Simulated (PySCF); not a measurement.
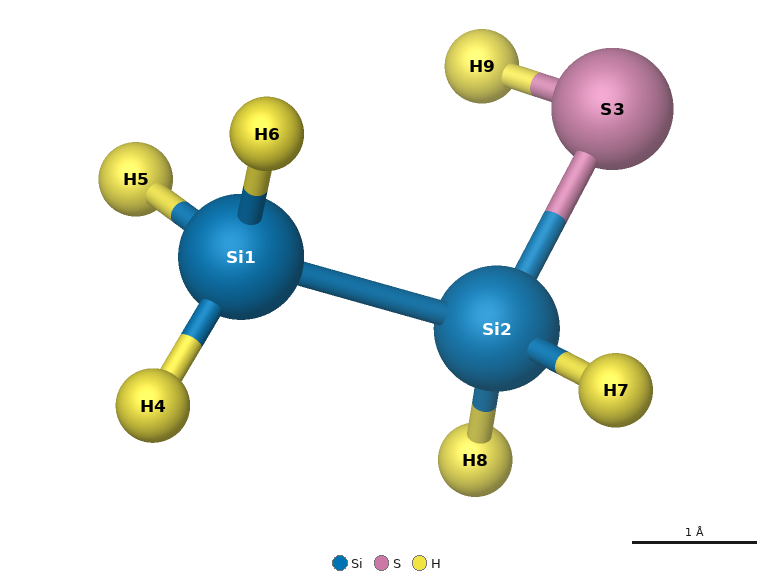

The view is orthographic, and the bar gives the scale. The geometry was computed by an optimisation with PBE0-D3(BJ)/def2-SVP. No frequency run is at hand to confirm it as a minimum.

Write Cartesian coordinates in Å in the frame of the picture: x to the right, y up, z towards the viewer, origin at the mean of the atomic positions.

```xyz
9
H6SSi2
Si  -1.17   0.02   0.73
Si   0.89  -0.56  -0.22
S    1.82   1.21  -1.02
H   -1.88  -1.18   1.27
H   -2.02   0.64  -0.33
H   -0.97   1.01   1.82
H    1.85  -1.06   0.81
H    0.72  -1.62  -1.26
H    0.77   1.55  -1.79
```

The PBE0-D3(BJ)/def2-SVP geometry optimisation behind this (9 atoms in its input) took 9.3 s (wall time) on one thread of Arm Neoverse V2, with a peak memory of 0.36 GiB. The host was shared, so the time is rough.
